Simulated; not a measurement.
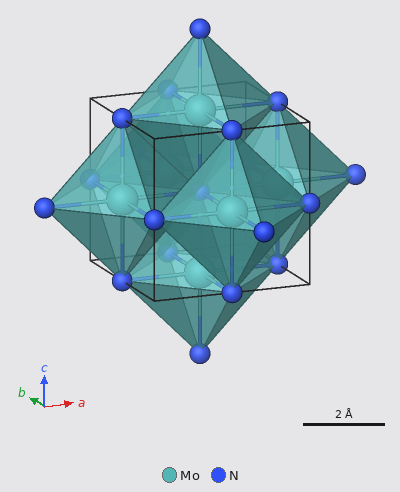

The structure (polyhedral view of the cell of the calculation, seen slightly off an axis; polyhedra are completed across the faces of the cell). An atom can appear more than once, as a periodic image.

## Mo3N4: phonon calculation

The run: phonon calculation of Mo3N4 (Pm-3m, 7 atoms in the cell). Method and program: DFT PBEsol, scalar-relativistic, plane waves, PAW, no spin polarisation.

It belongs to a series of runs on one base structure; here: phonon dispersion, density of states and thermodynamics.

**Log**
```
band count auto-derived: 39 (N_el = 62.0; filled up to band 31; 38 by the electrons, moments and atoms)
Engine: dft, x86_64-unknown-linux-gnu
Pseudopotentials: kind: paw
Pseudopotential: Mo, paw, valence charge 14, recommended cutoff 420 eV (normal), Mo.paw
Pseudopotential: N, paw, valence charge 5, recommended cutoff 420 eV (normal), N.paw
Functional definition: PBEsol
  exchange = pbesol_x
  correlation = pbesol_c
Crystal: 7 atoms, lattice volume = 72.288 Å³
Basis set: ecut = 420 eV, 1365 PW (Γ), exchange–correlation on 60×60×60 points (8 copies of the dense FFT grid, shifted against one another)
Bands: 39, of which v1, the nominal top of the filled ones, is band 31 counted from 1 (30 counted from 0)
Symmetry: 48 space group operations
k-points: 35 of 512
Non-local potential: Mo, projectors of the file, l = 0: 3, l = 1: 2, l = 2: 2, l = 3: 1
Non-local potential: N, projectors of the file, l = 0: 2, l = 1: 2, l = 2: 1
PAW form: soft (Blöchl's): semilocal exchange-correlation on the pseudo side does not see the compensation charge
PAW frozen core: Mo, regenerated for the run's functional, and the local potential with it (the file was generated under x = pbe(κ = 0.804, μ = 0.2195149727645171), c = pbe(β = 0.06672455060314922))
PAW frozen core: N, regenerated for the run's functional, and the local potential with it (the file was generated under x = pbe(κ = 0.804, μ = 0.2195149727645171), c = pbe(β = 0.06672455060314922))
PAW one-centre angular grid: Mo, 590 points (default); XC on 64 Gauss nodes
PAW one-centre angular grid: N, 110 points (default); XC on 64 Gauss nodes
Initial density: superposition of atomic densities (neutral atoms: chi_scale 0, normalization atom), corrected by the library's trained network
Initial wavefunctions: pseudopotential atomic-orbital guess
Functional: x = pbesol(κ = 0.804, μ = 0.12345679012345678), c = pbesol(β = 0.046)
SCF iter   1: F=—  HF=-16208.656915 eV  |F-HF|=—  |Δ(HF+E_count)|=         —  Δρ=1.56e-2  dr2=1.82e-1  ethr=1.77e-3  ⟨swp⟩=6.3  Hψ=5464  notcnv=0
preconditioner: auto → LDOS  [metal: Δε(μ)=0.010 eV  Ē_g=8.767 eV  σ=0.150 eV  W_gap=0.02  n_scr=26 (ndim 8)  ℏωp=26.9 eV  f_vac=0.018  D(μ)=3.70/eV (n_scr^D=32)  β→1.0]
SCF iter   2: F=—  HF=-16208.638529 eV  |F-HF|=—  |Δ(HF+E_count)|=   1.84e-2  Δρ=1.08e-2  dr2=7.70e-2  ethr=2.94e-4  ⟨swp⟩=2.0  Hψ=2483  notcnv=0
SCF iter   3: F=—  HF=-16208.622995 eV  |F-HF|=—  |Δ(HF+E_count)|=   1.55e-2  Δρ=5.30e-4  dr2=1.12e-4  ethr=1.24e-4  ⟨swp⟩=2.0  Hψ=1949  notcnv=0
SCF iter   4: F=—  HF=-16208.623019 eV  |F-HF|=—  |Δ(HF+E_count)|=   2.47e-5  Δρ=8.36e-5  dr2=3.60e-6  ethr=1.81e-7  ⟨swp⟩=3.0  Hψ=2710  notcnv=0
SCF iter   5: F=—  HF=-16208.623018 eV  |F-HF|=—  |Δ(HF+E_count)|=   1.65e-6  Δρ=1.45e-5  dr2=7.97e-8  ethr=5.81e-9  ⟨swp⟩=2.3  Hψ=2461  notcnv=0
SCF iter   6: F=—  HF=-16208.623018 eV  |F-HF|=—  |Δ(HF+E_count)|=   4.43e-8  Δρ=2.07e-6  dr2=2.19e-9  ethr=1.29e-10  ⟨swp⟩=2.1  Hψ=2191  notcnv=0
SCF iter   7: F=—  HF=-16208.623018 eV  |F-HF|=—  |Δ(HF+E_count)|=  5.07e-10  Δρ=2.44e-7  dr2=2.41e-11  ethr=3.53e-12  ⟨swp⟩=2.3  Hψ=2469  notcnv=0
SCF iter   8: F=-16208.623018 eV  HF=-16208.623018 eV  |F-HF|=0.00e0  |Δ(HF+E_count)|=  1.82e-12  Δρ=5.16e-8  dr2=1.27e-12  ethr=1.00e-12  ⟨swp⟩=6.6  Hψ=6392  notcnv=0
SCF 1 converged in 8 iterations: F = -16208.623018 eV  dr2 = 1.27e-12
  greatest PAW one-centre occupation: 0.999 electrons in one spin orbital (limit 2), on the Mo atom at site 2 (counted from 0), in its partial waves of l = 0
Initial density: read from a saved state, or passed on in memory by an earlier SCF of this step, an earlier step, the calling program or the single point that the run made first
iter 1 solved again at ethr=9.14e-8 eV; its pass at ethr=3.10e-3 eV (dr2=5.67e-5 eV) is discarded
SCF iter   1: F=—  HF=-16208.623018 eV  |F-HF|=—  |Δ(HF+E_count)|=         —  Δρ=7.31e-7  dr2=2.46e-10  ethr=9.14e-8  ⟨swp⟩=4.0  Hψ=9712  notcnv=0
eigensolver tolerance schedule: the retry pair's looser diagonalisation over-reported the residual by 230496.06 of it (diagonalisation noise at an unbounded share of the residual, at the tolerance the schedule requests for it); recorded, not acted on — ethr = c·dr2/N_el stays at c = 1.0e-1
preconditioner: auto → LDOS  [metal: Δε(μ)=0.014 eV  Ē_g=8.796 eV  σ=0.150 eV  W_gap=0.02  n_scr=26 (ndim 8)  ℏωp=26.9 eV  f_vac=0.018  D(μ)=3.75/eV (n_scr^D=32)  β→1.0]
SCF iter   2: F=—  HF=-16208.623018 eV  |F-HF|=—  |Δ(HF+E_count)|=   7.96e-8  Δρ=9.87e-7  dr2=4.70e-10  ethr=1.00e-12  ⟨swp⟩=4.5  Hψ=4424  notcnv=0
SCF iter   3: F=—  HF=-16208.623018 eV  |F-HF|=—  |Δ(HF+E_count)|=  1.78e-10  Δρ=4.18e-7  dr2=7.73e-11  ethr=1.00e-12  ⟨swp⟩=2.5  Hψ=2486  notcnv=0
SCF iter   4: F=—  HF=-16208.623018 eV  |F-HF|=—  |Δ(HF+E_count)|=  1.82e-11  Δρ=2.81e-7  dr2=3.40e-11  ethr=1.00e-12  ⟨swp⟩=1.0  Hψ=1365  notcnv=0
SCF iter   5: F=-16208.623018 eV  HF=-16208.623018 eV  |F-HF|=3.64e-12  |Δ(HF+E_count)|=  1.09e-11  Δρ=9.43e-8  dr2=4.22e-12  ethr=1.00e-12  ⟨swp⟩=1.9  Hψ=3209  notcnv=0
SCF 2 converged in 5 iterations: F = -16208.623018 eV  dr2 = 4.22e-12
  greatest PAW one-centre occupation: 0.999 electrons in one spin orbital (limit 2), on the Mo atom at site 1 (counted from 0), in its partial waves of l = 0
phonons: the bands overlap, so this run is a metal and interpolates without the dipole-dipole term. If the crystal is really an insulator or semiconductor, its LO-TO splitting is missing
NSCF: frozen V_eff on 35 k-points
NSCF: frozen V_eff on 125 k-points
DFPT response loops at q = (0, 0, 0) (fractional): preconditioner auto → Kerker (q_TF=auto, 2.659 Å⁻¹) (partly filled bands, converged f_vac=0.018); β = 1.00, the filter's whole step (`scf.mixing.beta` (0.50) is not read by the response loops under this deck's `scf.mixing.preconditioner`; to damp them name `kerker` or `kerker_dos`, under which they read `scf.mixing.beta`, and type it under 1.00, their step now; both keys bind the ground state too); Broyden in place of MSR1
NSCF: frozen V_eff on 400 k-points
DFPT response loops at q = (0, 0, 0.25) (fractional): mixed as the last ones told, above
NSCF: frozen V_eff on 250 k-points
DFPT response loops at q = (0, 0, -0.5) (fractional): mixed as the last ones told, above
NSCF: frozen V_eff on 640 k-points
DFPT response loops at q = (0, 0.25, 0.25) (fractional): mixed as the last ones told, above
NSCF: frozen V_eff on 400 k-points
DFPT response loops at q = (0, 0.25, -0.5) (fractional): mixed as the last ones told, above
NSCF: frozen V_eff on 250 k-points
DFPT response loops at q = (0, -0.5, -0.5) (fractional): mixed as the last ones told, above
NSCF: frozen V_eff on 1024 k-points
DFPT response loops at q = (0.25, 0.25, 0.25) (fractional): mixed as the last ones told, above
NSCF: frozen V_eff on 640 k-points
DFPT response loops at q = (0.25, 0.25, -0.5) (fractional): mixed as the last ones told, above
NSCF: frozen V_eff on 400 k-points
DFPT response loops at q = (0.25, -0.5, -0.5) (fractional): mixed as the last ones told, above
NSCF: frozen V_eff on 250 k-points
DFPT response loops at q = (-0.5, -0.5, -0.5) (fractional): mixed as the last ones told, above
SCF converged after 8 iterations
Free energy (F): -16208.623018 eV
Harris-Foulkes:  -16208.623018 eV  (|F-HF|=0.00e0)
Internal energy: -16208.351014 eV  (E = F + TS)
E sigma→0 (E₀):  -16208.487016 eV
Entropy (-TS):   -0.272004 eV (-38.858 meV/atom)
Fermi energy:    17.869328 eV
--- Per-component energies (eV) ---
  E_band       = -190.421373
  E_kinetic    = 1847.509834
  E_local      = -3476.030850  (includes V_loc(G=0)·N_el)
  E_nonlocal   = 613.358424
  E_hartree    = 1162.098982
  E_xc         = -786.077920
  E_vxc        = -990.640496  (∫ρ·V_xc dr)
  E_paw        = -9919.015405  (= ΣΔE_a)
  E_vpaw       = -508.816854  (= ΣTr[D̂ρ^β])
  E_aug_tail   = 0.000602  (compensation charges beyond the density's cutoff)
  E_ewald      = -5650.934974
  E_core_change = 0.740293  (= ΣΔE_core)
  E_smearing   = -0.272004  (= −TS)
  E_closure    = 0.000000  (closes the sum)
  Σ components = -16208.623018   (vs F -16208.623018, Δ=0.00e0)
--- Band table (eV; the first three rows and the last of 35) ---
  k-point 0: bands = ["-44.5100", "-44.3525", "-44.3525", "-19.0298", "-19.0298", "-19.0298", "-18.4643", "-18.4643", "-18.4643", "-18.3232", "-18.3232", "-18.3232", "-0.4770", "1.4651", "2.4391", "2.4391", "12.2266", "12.2266", "12.2266", "12.8778", "12.8778", "12.8778", "14.2999", "14.2999", "14.2999", "15.1501", "15.1501", "15.1501", "16.3236", "16.3236", "16.3236", "17.0116", "17.0116", "17.0116", "17.3715", "17.3715", "18.7906", "19.8891", "19.8891"]
  k-point 1: bands = ["-44.5047", "-44.3578", "-44.3525", "-19.0169", "-19.0169", "-19.0111", "-18.4687", "-18.4687", "-18.4683", "-18.3534", "-18.3325", "-18.3325", "-0.3659", "1.5617", "2.4502", "2.5525", "11.8237", "12.1273", "12.1273", "12.6854", "12.6854", "12.9205", "13.5419", "14.3763", "14.5850", "14.5850", "15.2670", "15.2670", "15.8195", "15.8195", "15.8302", "16.9150", "17.4361", "17.6592", "17.6592", "18.4605", "19.2343", "19.8506", "19.8506"]
  k-point 2: bands = ["-44.4900", "-44.3726", "-44.3523", "-18.9830", "-18.9830", "-18.9569", "-18.4837", "-18.4837", "-18.4777", "-18.4349", "-18.3533", "-18.3533", "-0.0805", "1.8016", "2.4873", "2.8473", "10.8904", "11.9018", "11.9018", "12.2281", "12.4173", "12.4173", "13.0208", "13.0308", "14.7332", "14.7332", "15.2795", "15.2795", "15.3959", "15.9751", "15.9751", "16.6787", "17.5171", "18.5446", "18.5446", "19.6656", "19.6656", "19.6827", "19.8597"]
  k-point 34: bands = ["-44.4041", "-44.4041", "-44.4041", "-19.5070", "-18.8712", "-18.8712", "-18.8712", "-18.4539", "-18.4539", "-18.2016", "-18.2016", "-18.2016", "2.1597", "3.9812", "3.9812", "3.9812", "8.3226", "8.3226", "8.3226", "9.8164", "10.6509", "10.6509", "10.6509", "10.9615", "10.9615", "10.9615", "15.4476", "15.4476", "18.6339", "18.6339", "18.6339", "19.5297", "19.5297", "19.5297", "20.2513", "20.2513", "20.5640", "24.3101", "24.6073"]
--- Phonons (Γ-DFPT): 5 representative perturbations + reference (Σ response iterations 17) ---
  ASR residual: 2.830e-3 → 0.000e0 eV/Å²; symmetrization residual: 2.083e-6 eV/Å²
  ASR residual per site (eV/Å²): 2.83e-3 2.83e-3 2.83e-3 2.43e-4 4.82e-4 4.82e-4 4.82e-4
  Γ frequencies (cm⁻¹): -298.07 -298.07 -298.07 -86.51 -86.51 -86.51 0.00 0.00 0.00 303.09 303.09 303.09 410.94 410.94 410.94 425.44 425.44 425.44 487.16 487.16 487.16
--- Phonons (arbitrary-q DFPT): 10 irreducible q on the 4×4×4 mesh ---
  q = [0.0000, 0.0000, 0.0000] (star 1, of the zone-centre solve; hermiticity 2.89e-7, symmetrization 2.05e-13): -298.07 -298.07 -298.07 -86.51 -86.51 -86.51 -0.00 -0.00 0.00 303.09 303.09 303.09 410.94 410.94 410.94 425.44 425.44 425.44 487.16 487.16 487.16
  q = [0.0000, 0.0000, 0.2500] (star 6, 12 solved perturbations in 2160 linear systems a pass and spin channel, the states on 200 of 512 k-point pairs; hermiticity 2.65e-7, symmetrization 2.20e-13): -282.81 -282.81 -87.96 -87.96 56.91 56.91 83.01 131.02 158.89 331.65 331.65 392.64 411.76 411.76 427.78 427.78 477.71 477.71 520.25 530.68 597.66
  q = [0.0000, 0.0000, -0.5000] (star 3, 12 solved perturbations in 1350 linear systems a pass and spin channel, the states on 125 of 512 k-point pairs; hermiticity 1.95e-7, symmetrization 1.35e-13): -252.31 -252.31 -39.64 -39.64 52.45 52.45 180.42 192.49 243.23 367.86 367.86 378.97 378.97 413.86 432.04 432.04 457.91 457.91 605.70 625.19 690.79
  q = [0.0000, 0.2500, 0.2500] (star 12, 12 solved perturbations in 3420 linear systems a pass and spin channel, the states on 320 of 512 k-point pairs; hermiticity 3.35e-7, symmetrization 4.02e-14): -262.23 -85.86 -48.55 69.35 77.79 102.24 143.75 144.61 175.27 344.10 352.38 401.49 425.76 431.93 470.11 491.31 532.06 534.41 567.19 589.89 604.26
  q = [0.0000, 0.2500, -0.5000] (star 12, 21 solved perturbations on 200 of 512 k-point pairs; hermiticity 2.46e-7, symmetrization 1.54e-14): -221.73 -47.82 -27.17 67.81 68.08 145.29 182.18 194.52 237.73 351.30 364.59 372.89 425.69 437.55 452.55 512.51 531.01 576.59 615.01 643.19 684.92
  q = [0.0000, -0.5000, -0.5000] (star 3, 12 solved perturbations in 1350 linear systems a pass and spin channel, the states on 125 of 512 k-point pairs; hermiticity 2.26e-7, symmetrization 4.46e-14): -138.58 -78.91 -15.11 -15.11 183.16 183.16 193.81 219.60 264.75 333.28 340.19 344.79 426.70 426.70 451.52 555.57 602.63 602.63 669.38 669.38 680.89
  q = [0.2500, 0.2500, 0.2500] (star 8, 5 solved perturbations in 1888 linear systems a pass and spin channel, the states on 512 of 512 k-point pairs; hermiticity 2.77e-7, symmetrization 5.95e-14): -66.93 -66.93 27.36 77.98 117.56 117.56 161.18 161.18 186.97 349.95 349.95 427.55 492.51 492.51 510.37 562.73 562.73 579.88 594.08 594.08 605.59
  q = [0.2500, 0.2500, -0.5000] (star 12, 12 solved perturbations in 3420 linear systems a pass and spin channel, the states on 320 of 512 k-point pairs; hermiticity 2.18e-7, symmetrization 4.34e-14): -66.64 -53.79 -19.87 94.93 110.61 169.43 187.07 199.62 231.64 330.84 353.15 433.20 497.87 513.23 520.82 565.03 570.27 581.77 637.97 650.76 679.60
  q = [0.2500, -0.5000, -0.5000] (star 6, 12 solved perturbations in 2160 linear systems a pass and spin channel, the states on 200 of 512 k-point pairs; hermiticity 2.18e-7, symmetrization 5.08e-14): -45.38 -17.45 -17.45 94.93 186.67 195.42 195.42 222.66 256.88 320.67 328.05 437.02 515.35 515.35 555.27 556.48 630.56 630.56 665.88 665.88 684.23
  q = [-0.5000, -0.5000, -0.5000] (star 1, 5 solved perturbations in 475 linear systems a pass and spin channel, the states on 125 of 512 k-point pairs; hermiticity 7.25e-8, symmetrization 4.42e-13): 34.12 34.12 34.12 181.30 181.30 222.98 222.98 222.98 282.73 307.93 307.93 422.14 548.94 548.94 548.94 639.57 639.57 639.57 679.86 679.86 679.86
  sum rule: each row above includes the acoustic sum rule's correction from the zone centre's row sums; it moved no ω² by more than (3.06 cm⁻¹)²
  mesh force constants: q→R imaginary residual 2.78e-19; ASR residual 2.830e-3 → 0.000e0 eV/Å²; symmetrization residual 2.487e-14 eV/Å²
  interpolated dispersion: 50 rows × 21 modes
  density of states and harmonic sums: on the 16×16×16 q-mesh, interpolated from the force constants of a 4×4×4 supercell (no non-analytic term)
  largest difference from the sums on the solved wave vectors: F 2.20e-2 eV, S 3.38e-5 and C_V 1.74e-5 eV/K
  zero-point energy: 0.424559 eV/cell   skipped modes (ω ≤ 0): 543, of them read as no rigid motion or as one in doubt: 540 (3.246e0 modes/cell left out, lowest -298.07 cm⁻¹)   left out of the sums: 1.55e-1 of the cell's modes: C_V's classical limit lies that fraction below 3 k_B per atom; for a crystal, a wire or a layer, F and S can be off by more, and a phonons.interpolated_qmesh denser along its periods is the remedy for the sampling
```

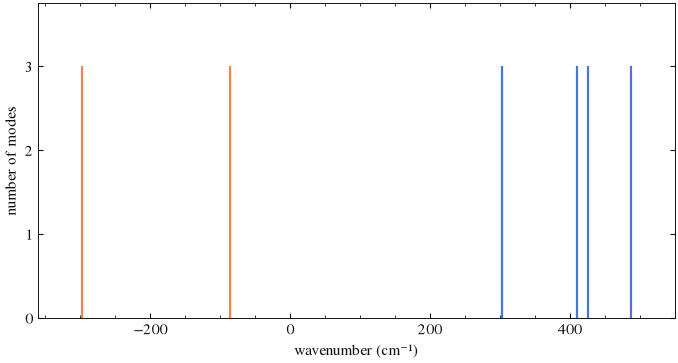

Optical phonons at the zone centre (no LO–TO term); neighbouring modes closer than 4 cm⁻¹ are counted in one stick, and imaginary ones are drawn at negative wavenumbers. 18 modes from 298i to 487 cm⁻¹, 6 imaginary beyond 8i (298i, 298i, 298i, 87i cm⁻¹): the structure is unstable at the zone centre.

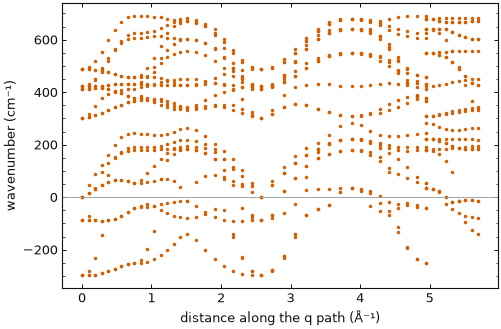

Phonon frequencies along the path of the input (imaginary ones negative). The highest is 691 cm⁻¹; the lowest is 298i cm⁻¹, so the structure is dynamically unstable.

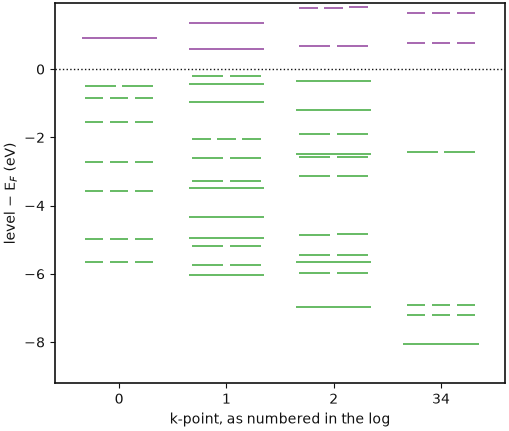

Kohn–Sham levels near the Fermi level (dotted) at the few k-points that the log prints; levels within 0.02 eV of each other stand side by side. The system is metallic on the full mesh.

This output came from the following input.

**Input**
```yaml
crystal:
  lattice:
    - [4.1657145949, 0.0, 0.0]
    - [0.0, 4.1657145949, 0.0]
    - [0.0, 0.0, 4.1657145949]
  atoms:
    - { symbol: Mo, position: [0.5, 0.5, 0.0] }
    - { symbol: Mo, position: [0.0, 0.5, 0.5] }
    - { symbol: Mo, position: [0.5, 0.0, 0.5] }
    - { symbol: "N", position: [0.5, 0.5, 0.5] }
    - { symbol: "N", position: [0.5, 0.0, 0.0] }
    - { symbol: "N", position: [0.0, 0.5, 0.0] }
    - { symbol: "N", position: [0.0, 0.0, 0.5] }
basis:
  ecutwfc: 420
kpoints:
  mp_grid: { grid: [8, 8, 8] }
hamiltonian:
  xc: pbesol
scf:
  occupations: { method: fermi_dirac, width: 0.15 }
output:
  eigenvalues: true
phonons:
  method: dfpt
  eigenvectors: true
  qmesh: [4, 4, 4]
  temperatures: { t_max: 1000, t_step: 100 }
  qpath:
    path:
      - [[0.0, 0.0, 0.0], [0.0, 0.5, 0.0], [0.5, 0.5, 0.0], [0.0, 0.0, 0.0], [0.5, 0.5, 0.5], [0.0, 0.5, 0.0]]
      - [[0.5, 0.5, 0.5], [0.5, 0.5, 0.0]]
    npoints: 8
```

Launch command:
```bash
dft run input.yaml --threads 4 --pin off --max-ram 12288MiB --backend cpu --events-out ev --progress --plain --runs-dir out
```

**Summary**

```json
{"quantity": "outcome", "value": "converged"}
{"quantity": "space group (tolerance 0.01 Å)", "value": "Pm-3m (221)"}
{"quantity": "electrons treated", "value": "62"}
{"quantity": "free energy", "value": "−16208.6230 eV"}
{"quantity": "Fermi energy", "value": "17.869 eV"}
{"quantity": "gap on the k-point mesh", "value": "none (metallic)"}
{"quantity": "hardware", "value": "4 threads of Oxide Virtual Turin-like (Zen 5), 32 GiB of memory available, shared host"}
{"quantity": "wall time", "value": "22 min (CPU time 80 min)"}
{"quantity": "peak memory", "value": "3.4 GiB"}
```

**Notes**

Results for this metal are sensitive to the k-point mesh.
